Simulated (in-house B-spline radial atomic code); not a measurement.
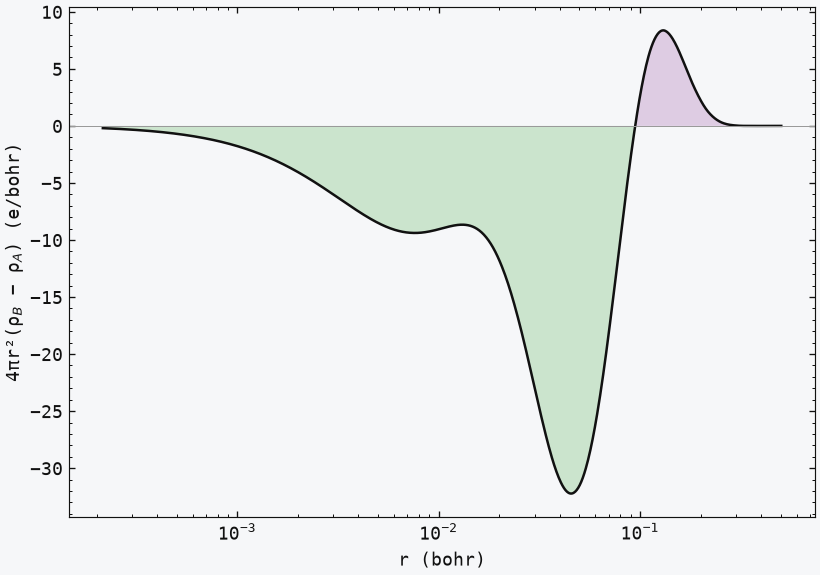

Two charge states of neptunium were computed: Np⁷⁴⁺ in [Ne] 3s2 3p5 3d2 (3p1/2: 2, 3p3/2: 3, 3d3/2: 0.8, 3d5/2: 1.2); Np⁷⁵⁺ in [He] 2s1 2p5 3s2 3p6 3d2 (2p1/2: 1, 2p3/2: 4, 3d3/2: 0.8, 3d5/2: 1.2). Theory: Dirac-Hartree-Fock, average of configuration, Fermi nucleus, basis-set limit (computed with an in-house B-spline radial code).

The plot shows the radial density of run B less that of run A; on the logarithmic r axis, areas aren't charges.

Question: Which run is A and which is B? Where does the charge move?

Answer: A is Np⁷⁴⁺ in [Ne] 3s2 3p5 3d2 (3p1/2: 2, 3p3/2: 3, 3d3/2: 0.8, 3d5/2: 1.2); B is Np⁷⁵⁺ in [He] 2s1 2p5 3s2 3p6 3d2 (2p1/2: 1, 2p3/2: 4, 3d3/2: 0.8, 3d5/2: 1.2). B holds 0.65 electrons more than A where the difference is positive (most at r = 0.13 bohr) and 1.7 electrons fewer where it is negative (most at r = 0.045 bohr), a net change of −1. The energy of B less that of A is 47.02 keV.

Time and hardware: of two timed runs behind this, the shorter took 0.31 s of wall time and the longer 0.32 s, on one thread (processor not recorded).
